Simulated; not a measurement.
**From LDA to G0W0: Si3H4C3 (hydrogen-terminated (110) film, 3 layers)**

How far does one-shot GW move the LDA gap of Si3H4C3 (hydrogen-terminated (110) film, 3 layers)?

Program: an electronic-structure code. Level of theory: LDA, then G0W0 on it, plane waves, PAW. Results are calculated unless marked as measured.

**1. Set-up**

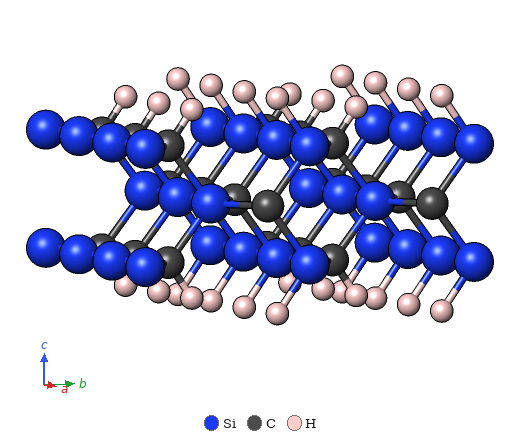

The starting structure, seen from the side, with the c axis up (silicon blue, carbon dark grey, hydrogen pink). 3×2×1 cells are drawn. Some periodic images of atoms are drawn too.

The cell holds 10 atoms: 3 Si, 3 C and 4 H. Cell: a = 3.083 Å, b = 4.360 Å, c = 34.200 Å, α = 90.0°, β = 90.0°, γ = 90.0°. It derives from SiC. Vacuum lies along c.

The structure was relaxed with LDA (ions only). The runs that relaxed it are not among those shown. The Coulomb interaction is cut off across the vacuum.

The logs state that the PAW files were generated under PBE.

**2. Bands along the symmetry lines**

Levels along a band path and on the mesh show where this functional puts the band edges.

This step: DFT, LDA, plane waves, PAW; PAW set soft_1.

input.yaml

```yaml
crystal:
  lattice:
    - [3.082985566, 0.0, 0.0]
    - [0.0, 4.36, 0.0]
    - [0.0, 0.0, 34.2]
  atoms:
    - { symbol: Si, position: [1.0, 0.0043723488, 0.4558500579] }
    - { symbol: C, position: [1.0, 0.7500028211, 0.5] }
    - { symbol: Si, position: [0.5, 0.5037121265, 0.5] }
    - { symbol: C, position: [0.5, 0.2445739916, 0.4563536953] }
    - { symbol: Si, position: [0.0, 0.0043723488, 0.5441499421] }
    - { symbol: C, position: [0.5, 0.2445739916, 0.5436463047] }
    - { symbol: H, position: [1.0, 0.8080136711, 0.4195746327] }
    - { symbol: H, position: [0.5, 0.3882145997, 0.4296265079] }
    - { symbol: H, position: [1.0, 0.8080136711, 0.5804253673] }
    - { symbol: H, position: [0.5, 0.3882145997, 0.5703734921] }
  periodic: [true, true, false]
kpoints:
  mp_grid: { grid: [6, 4, 1] }
  band_path:
    path: [[0, 0, 0], [0.5, 0, 0], [0.5, 0.5, 0], [0, 0.5, 0], [0, 0, 0]]
    npoints: 10
hamiltonian:
  xc: lda
  pseudopotentials: { kind: paw, paw: { folder: soft_1 }, xc_functional: pbe }
scf:
  occupations: { method: fermi_dirac, width: 0.02 }
  n_extra_bands: 7
output:
  eigenvalues: true
  write_density: true
  write_potential: true
  elf: true
  volumetric_format: npy
```

Started as:

```bash
> dft run input.yaml --threads 3 --pin off --max-ram 92160MiB --backend cuda --events-out ev --progress --plain --runs-dir out --devices 1 --max-vram 13GiB
```

Numbers of over 12 decimals in the logs are rounded to 6 here.

Log:

```text
scf.n_extra_bands = 7 over 14 filled bands (N_el = 28.0): the run solves 21 bands
GPUs: using 1 of 1 available (devices: 1).
Engine: dft, x86_64-unknown-linux-gnu
Pseudopotentials: kind: paw
Pseudopotential: Si, paw, valence charge 4, recommended cutoff 420 eV (normal), soft_1/Si.paw
Pseudopotential: C, paw, valence charge 4, recommended cutoff 420 eV (normal), soft_1/C.paw
Pseudopotential: H, paw, valence charge 1, recommended cutoff 420 eV (normal), soft_1/H.paw
Functional definition: SPW92
  exchange = slater_x
  correlation = pw_c
device memory: the entry about to start is reckoned to put 2.5 GiB on a device that reports 50.9 GiB free (of which the cap on the GPU budget leaves the run 13.0 GiB)
GPU FFT provider: cuFFT
GPU libraries: cuBLAS 13.8.2, cuFFT 12.4.0, cuSOLVER 12.3.4
Crystal: 10 atoms, lattice volume = 459.710 Å³
Basis set: ecut = 420 eV, 8967 PW (Γ)
Bands: 21, of which v1, the nominal top of the filled ones, is band 14 counted from 1 (13 counted from 0)
Symmetry: 4 space group operations
Space group: Pmm2 (ITA 25), of the structure as read, at distance tolerance 7.7e-5 Å
k-points: 12 of 24 (time reversal used)
Non-local potential: Si, projectors of the file, l = 0: 2, l = 1: 2, l = 2: 1
Non-local potential: C, projectors of the file, l = 0: 2, l = 1: 2, l = 2: 1
Non-local potential: H, projectors of the file, l = 0: 2, l = 1: 1
PAW form: soft (Blöchl's): semilocal exchange-correlation on the pseudo side does not see the compensation charge
PAW frozen core: Si, regenerated for the run's functional, and the local potential with it (the file was generated under x = pbe(κ = 0.804, μ = 0.219515), c = pbe(β = 0.066725))
PAW frozen core: C, regenerated for the run's functional, and the local potential with it (the file was generated under x = pbe(κ = 0.804, μ = 0.219515), c = pbe(β = 0.066725))
PAW one-centre angular grid: Si, 110 points (default); XC on 64 Gauss nodes
PAW one-centre angular grid: C, 110 points (default); XC on 64 Gauss nodes
PAW one-centre angular grid: H, 110 points (default); XC on 64 Gauss nodes
Initial density: superposition of atomic densities (neutral atoms: chi_scale 0, normalization atom)
Initial wavefunctions: pseudopotential atomic-orbital guess
GPU buffer pool allocated for 172800 grid points (all kernels)
GPU transforms: local potential and band sums: pruned to the plane-wave sphere, on 24×30×240
Functional: x = slater, c = lda
SCF iter   1: F=—  HF=-2626.266568 eV  |F-HF|=—  |Δ(HF+E_count)|=         —  Δρ=6.21e-2  dr2=2.27e1  ethr=3.10e-3  ⟨swp⟩=14.6  Hψ=2646  notcnv=0
preconditioner: auto → Resta (q_TF=auto, 1.711 Å⁻¹)  ε∞=1.5  [insulator: Δε(μ)=4.659 eV  Ē_g=12.821 eV  σ=0.020 eV  W_gap=1.00  n_scr=40 (ndim 8)  ℏωp=9.2 eV  f_vac=0.743  D(μ)=0.00/eV (n_scr^D=0)  ε∞_Penn≈1.5  vacuum switching on, ρ_ref=1.2e-2 e/Å³]
SCF iter   2: F=—  HF=-2619.323388 eV  |F-HF|=—  |Δ(HF+E_count)|=    6.94e0  Δρ=2.24e-2  dr2=1.59e0  ethr=3.10e-3  ⟨swp⟩=6.4  Hψ=996  notcnv=0  defer=24
SCF iter   3: F=—  HF=-2618.893334 eV  |F-HF|=—  |Δ(HF+E_count)|=   4.30e-1  Δρ=8.85e-3  dr2=2.75e-1  ethr=3.10e-3  ⟨swp⟩=3.8  Hψ=628  notcnv=0  defer=24
SCF iter   4: F=—  HF=-2618.831724 eV  |F-HF|=—  |Δ(HF+E_count)|=   6.16e-2  Δρ=3.41e-3  dr2=8.48e-2  ethr=9.81e-4  ⟨swp⟩=5.5  Hψ=924  notcnv=0  defer=24
SCF iter   5: F=—  HF=-2618.809852 eV  |F-HF|=—  |Δ(HF+E_count)|=   2.19e-2  Δρ=5.96e-4  dr2=2.90e-3  ethr=3.03e-4  ⟨swp⟩=3.5  Hψ=476  notcnv=0  defer=24
SCF iter   6: F=—  HF=-2618.809607 eV  |F-HF|=—  |Δ(HF+E_count)|=   2.46e-4  Δρ=2.24e-4  dr2=2.24e-4  ethr=1.03e-5  ⟨swp⟩=3.9  Hψ=727  notcnv=0  defer=24
SCF iter   7: F=—  HF=-2618.809575 eV  |F-HF|=—  |Δ(HF+E_count)|=   3.16e-5  Δρ=5.65e-5  dr2=3.12e-5  ethr=8.01e-7  ⟨swp⟩=2.9  Hψ=502  notcnv=0  defer=24
SCF iter   8: F=—  HF=-2618.809571 eV  |F-HF|=—  |Δ(HF+E_count)|=   3.86e-6  Δρ=1.42e-5  dr2=1.31e-6  ethr=1.12e-7  ⟨swp⟩=2.8  Hψ=442  notcnv=0  defer=24
SCF iter   9: F=—  HF=-2618.809571 eV  |F-HF|=—  |Δ(HF+E_count)|=   2.56e-7  Δρ=5.22e-6  dr2=3.00e-7  ethr=4.68e-9  ⟨swp⟩=2.3  Hψ=436  notcnv=0  defer=24
SCF iter  10: F=-2618.809571 eV  HF=-2618.809571 eV  |F-HF|=6.34e-10  |Δ(HF+E_count)|=   6.48e-8  Δρ=5.40e-7  dr2=1.50e-9  ethr=3.57e-10  ⟨swp⟩=20.6  Hψ=2140  notcnv=0
SCF 1 converged in 10 iterations: F = -2618.809571 eV  dr2 = 1.50e-9
  greatest PAW one-centre occupation: 0.644 electrons in one spin orbital (limit 2), on the C atom at site 5 (counted from 0), in its partial waves of l = 0
device memory: the entry about to start is reckoned to put 3.2 GiB on a device that reports 52.8 GiB free (of which the cap on the GPU budget leaves the run 13.0 GiB)
NSCF: frozen V_eff on 41 k-points
WARN: The output density's exchange-correlation potential varies sharply where the density is thin. Do not read a vacuum level from v_tot or v_xc, or from such a field of the output density. On a cell that repeats whose density bears no net charge and no dipole along the vacuum's axis use v_es (v_loc + v_h of the components); under efield.dipole_correction with no amplitude use v_es + v_field, which holds any externa [...]
SCF converged after 10 iterations
Free energy (F): -2618.809571 eV
Harris-Foulkes:  -2618.809571 eV  (|F-HF|=6.34e-10)
Internal energy: -2618.809571 eV  (E = F + TS)
E sigma→0 (E₀):  -2618.809571 eV
Fermi energy:    -4.156046 eV
--- Per-component energies (eV) ---
  E_band       = -307.272674
  E_kinetic    = 452.036354
  E_local      = -36026.514517  (includes V_loc(G=0)·N_el)
  E_nonlocal   = 145.309757
  E_hartree    = 17763.252291
  E_xc         = -347.668288
  E_vxc        = -369.169799  (∫ρ·V_xc dr)
  E_paw        = -1735.415930  (= ΣΔE_a)
  E_vpaw       = -35.434359  (= ΣTr[D̂ρ^β])
  E_aug_tail   = -0.003816  (compensation charges beyond the density's cutoff)
  E_ewald      = 17129.753088
  E_core_change = 0.441490  (= ΣΔE_core)
  E_smearing   = -0.000000  (= −TS)
  E_closure    = 0.000000  (closes the sum)
  Σ components = -2618.809571   (vs F -2618.809571, Δ=0.00e0)
--- Band table (eV; the first three rows and the last of 12) ---
  k-point 0: bands = [... 10 lower, -6.4824, -6.4659, -6.1934, -5.4700, -2.6522, -1.1631 (-1.1631°), -0.7877 (-0.7878°), -0.0015 (-0.0039°?), ... 3 higher]
  k-point 1: bands = [... 10 lower, -6.6155, -6.4190, -6.1630, -5.9294, -2.0854, -0.7885 (-0.7885°), -0.4455 (-0.4455°), 0.1506 (0.1505°), ... 3 higher]
  k-point 2: bands = [... 10 lower, -6.9243, -6.7940, -6.3707, -6.2499, -0.9511, -0.4151, -0.2890, 0.1839 (0.1839°), ... 3 higher]
  k-point 11: bands = [... 10 lower, -7.8848, -7.5180, -7.2597, -7.0504, -0.5171, 0.0970, 0.3635, 0.3907, ... 3 higher]
  ° read free of the cell's end (the report's vacuum.weakly_bound_levels)
  °? not known for the slab's own: over its row's bound_up_to_ev there, or no deeper under its free states than its continued_xc_part_ev in size
```

Wall time 15 s (1 × NVIDIA H100 80GB HBM3 (shared by 6 runs) with 3 threads of AMD EPYC 7R13 (Zen 3), shared host); peak memory 0.99 GiB; 15 s of CPU time.

In the SCF lines HF is the Harris–Foulkes energy and dr2 the Hartree energy of the density residual, in eV; the loop may stop once dr2 is under the threshold and the program's other checks hold. Hψ counts applications of the Hamiltonian.

This step gave:

- filled bands: 14
- gap: 2.628 eV
- valence top at: Γ
- conduction bottom at: X
- least direct gap: 2.818 eV
- cell height: 34.2 Å
- thickness between outer atoms: 5.501 Å
- ionisation potential (top face): 5.470 eV
- electron affinity (top face): 2.842 eV

Over mesh and path the gap is 2.628 eV, from k = Γ to k = (0.500, 0.000, 0.000). The least direct gap found is 2.818 eV, at k = Γ. The program's warnings for this run: xc potential rough in thin density.

The electronic bands at the labelled points (eV, zero at the top of the highest nominally filled band):

```tsv
point	band 11	band 12	band 13	band 14	band 15	band 16	band 17	band 18
Γ	-1.01	-1.00	-0.72	0.00	2.82	4.31	4.68	5.47
X	-3.05	-2.72	-2.23	-1.83	2.63	3.77	5.08	5.38
S	-2.41	-2.05	-1.79	-1.58	4.95	5.57	5.83	5.86
Y	-1.45	-1.32	-0.90	-0.78	4.52	5.05	5.18	5.65
Γ	-1.01	-1.00	-0.72	0.00	2.82	4.31	4.68	5.47
```

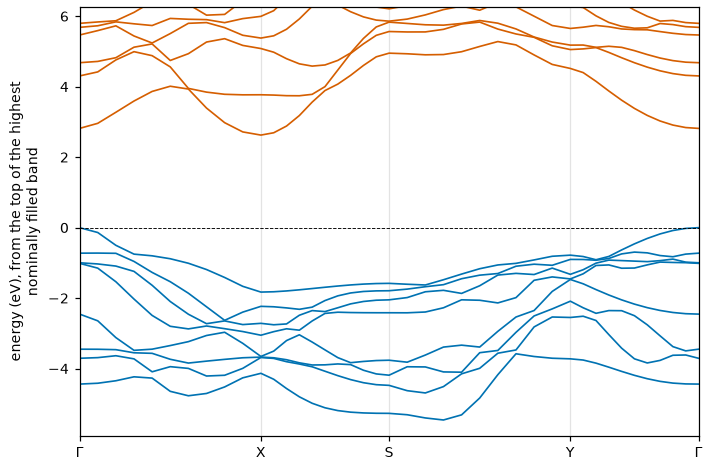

Electronic bands along the path; lines of filled and empty bands in two colours.

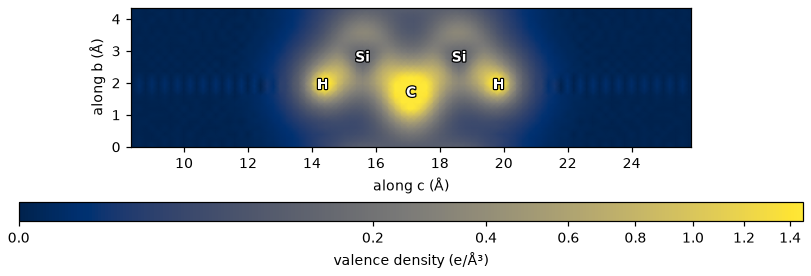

Valence density in the cb plane at fractional x = 0.000, with atoms of Si and C and H within 0.2 Å of it. It is the smooth field of the valence electrons, not physical close to the nuclei. The map starts off the cell's origin, so that atoms lie inside it. The colour scale is stretched toward low values. The far vacuum is left out of the map.

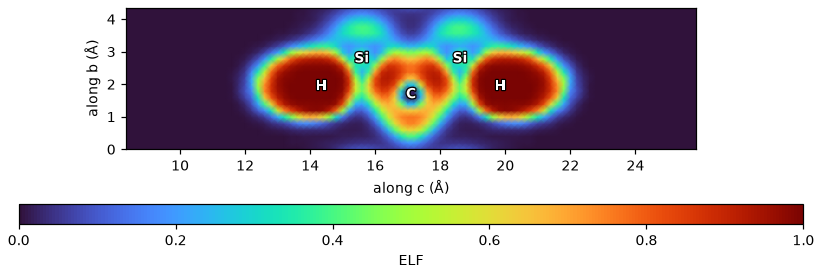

ELF in the cb plane at fractional x = 0.000, with atoms of Si and C and H within 0.2 Å of it. It is the smooth field of the valence electrons, not physical close to the nuclei. The map starts off the cell's origin, so that atoms lie inside it. The far vacuum is left out of the map.

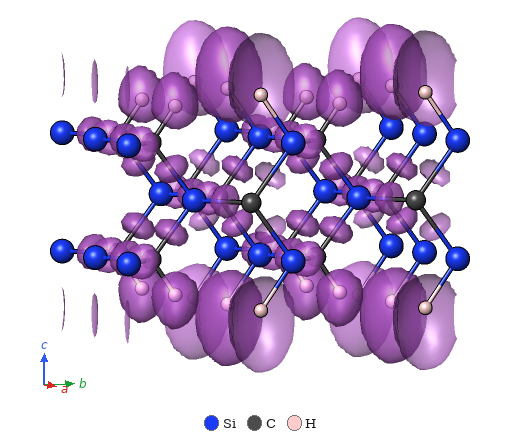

Surface of ELF = 0.85. 2×2×1 cells are drawn.

[end of part 1 of 2]

[Paths, hosts, dates, memory and timing lines, banners, echoed tables and standing remarks are left out of the program output.]

[Logs are printed without paths, hosts, clocks, repeated set-up lines and the standing remarks that a program may print on its own settings, such as how far it seeks lower states.]

[Runs of the session that timed out or met a known fault of the program may be left out.]

[Cells called generated may have been cut or substituted from an entry of the Crystallography Open Database or the Materials Project.]

[Hosts, paths, dates, database ids (printed as entryN), source tags and the programs' standing remarks are cut or masked in the printed files.]
